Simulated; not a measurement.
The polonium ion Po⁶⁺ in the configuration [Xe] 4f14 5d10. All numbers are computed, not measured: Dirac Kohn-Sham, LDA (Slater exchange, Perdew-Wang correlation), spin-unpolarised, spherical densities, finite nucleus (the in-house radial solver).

Wanted: the electron density ρ(r) on a logarithmic scale.

The density falls from 1.5×10⁶ electrons/bohr³ at the inner end (r = 0.00060 bohr) to 0.001 at r = 2.70 bohr, a common measure of the size of an atom or ion. The steps in the slope mark the shells; the radial density has its minima at 0.021, 0.085 and 0.24 bohr.

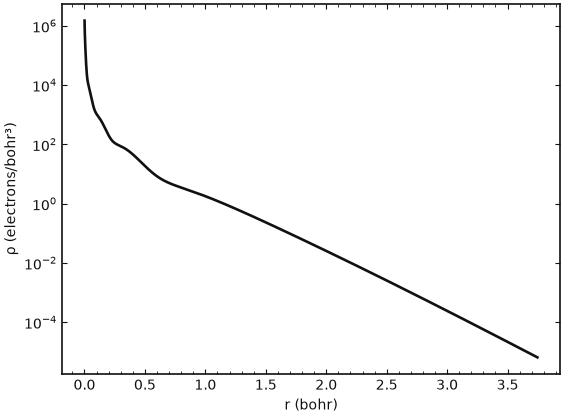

The run behind this took 0.16 s of wall time on one thread (processor not recorded).
